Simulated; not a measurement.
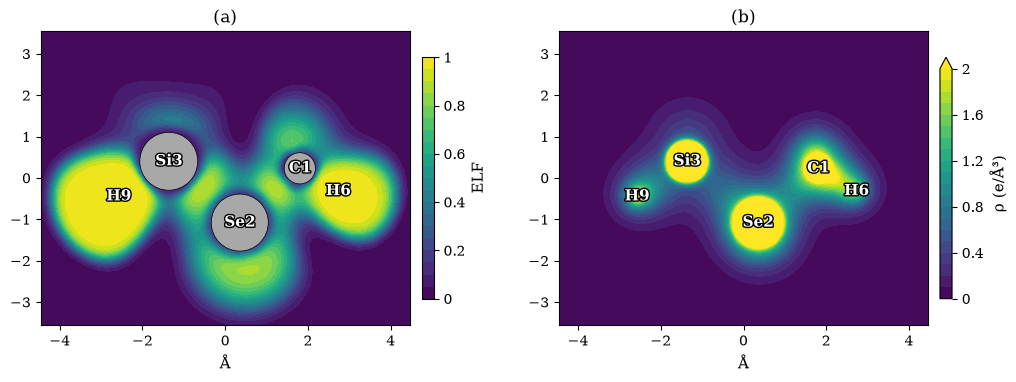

*C2H8Se2Si. (a) ELF; (b) total electron density on the plane of atoms C1, Se2 and Si3. Grey discs cover the atomic cores in the ELF map.*

Geometry: PBE0-D4/def2-TZVP.

These are results of RKS PBE0-D4/def2-TZVPP, not measurements.

The calculation's input:

```
crystal:
  periodic: [false, false, false]
  atoms:
    - {symbol: C, position_ang: [-2.232828, 0.124882, 0.713785]}
    - {symbol: Se, position_ang: [-1.478766, -0.965033, -0.725538]}
    - {symbol: Si, position_ang: [0.500060, -1.426781, 0.280497]}
    - {symbol: Se, position_ang: [1.663709, 0.440118, 0.829735]}
    - {symbol: C, position_ang: [1.771705, 1.196025, -0.971686]}
    - {symbol: H, position_ang: [-3.126770, 0.596879, 0.310539]}
    - {symbol: H, position_ang: [-2.496706, -0.505011, 1.560630]}
    - {symbol: H, position_ang: [-1.512217, 0.884919, 1.011071]}
    - {symbol: H, position_ang: [1.223195, -2.274240, -0.702161]}
    - {symbol: H, position_ang: [0.324367, -2.143145, 1.569947]}
    - {symbol: H, position_ang: [2.144853, 2.212342, -0.860409]}
    - {symbol: H, position_ang: [2.459747, 0.613670, -1.580786]}
    - {symbol: H, position_ang: [0.780049, 1.210473, -1.420822]}
basis:
  gaussian: {orbitals: def2-TZVPP}
hamiltonian: {xc: pbe0, dispersion: d4}
output: {orbitals: {seedname: orbitals}}
```

Command:

```sh
dft run in.yaml --threads 4 --pin off --events-out ev --progress --plain --max-ram 11315MiB
```

Question: What does the map show?

Answer:
- Atoms in the plane: C, Se, Si and H.
- C–Se (1.96 Å): ρ is about 0.98 e/Å³ halfway; the ELF peaks at about 0.90 between the atoms; localised, covalent bonding.
- Si–Se (2.27 Å): ρ at the midpoint is about 0.74 e/Å³, with its minimum of 0.63 e/Å³ about 0.8 Å from Si; the ELF peaks at about 0.90 between the atoms; localised, covalent bonding.
- C–H (1.09 Å): ρ at the midpoint is about 2 e/Å³; the ELF climbs to about 1 towards the hydrogen, as it does in any bond to H; a covalent bond by its length.
- Si–H (1.49 Å): ρ at the midpoint is about 0.82 e/Å³; the ELF climbs to about 1 towards the hydrogen.
- The ELF also peaks beside Se2, away from the bonds: lone-pair regions.

Run time: the PBE0-D4/def2-TZVPP single point behind this (13 atoms in its input) took 7.5 s (wall time) on 4 threads of Intel Xeon Platinum 8175M. The host was shared, so the time is rough. The program was a development build.
